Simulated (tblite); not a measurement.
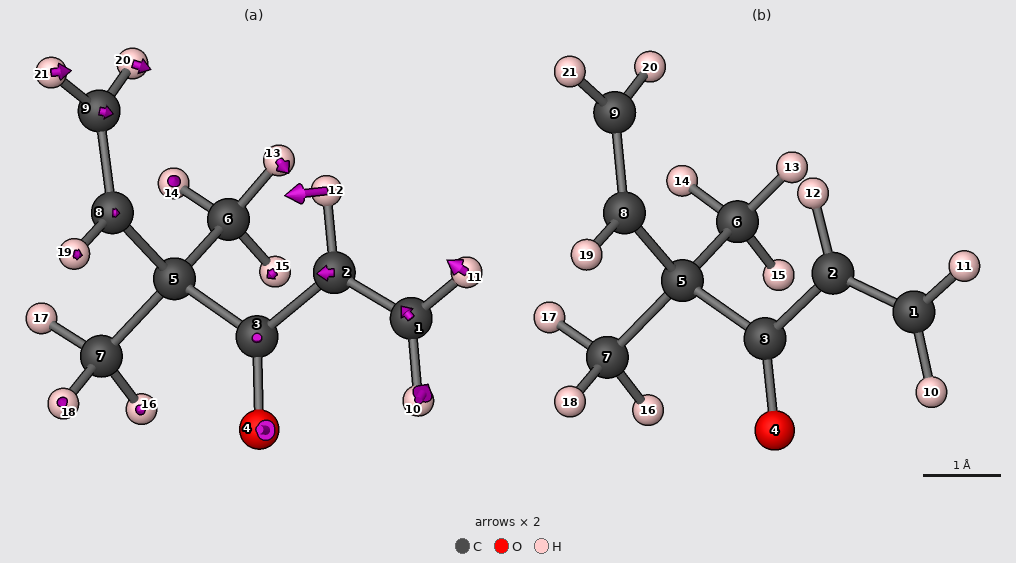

The structure of C$_{8}$H$_{12}$O before (left) and after (right) a relaxation, at one scale. The purple arrows give the displacements, 2 times their true length.

The picture is a ball-and-stick view, seen at a tilt.

Level of theory: GFN2-xTB geometry optimisation, gas phase (tblite). 

> Describe what moved and what it gained.

The atom that moves furthest after the best rigid fit is H12 (0.31 Å). Largest moves by element: H 0.31 Å, O 0.22 Å, C 0.12 Å. Among the contacts that change: C2–C3 1.509 → 1.480 Å, C3–C5 1.560 → 1.535 Å, C8–C9 1.344 → 1.320 Å, C9–H21 1.098 → 1.077 Å. Bond angles that change, for instance: C2–C1–H11 119.8° → 122.6°, C2–C3–O4 120.2° → 122.7°, C2–C3–C5 117.3° → 114.8°. Over 69 geometry steps the energy falls by 13.3 kJ/mol. Cost: 0.49 s on 1 thread of Arm Neoverse V1, on a shared host.
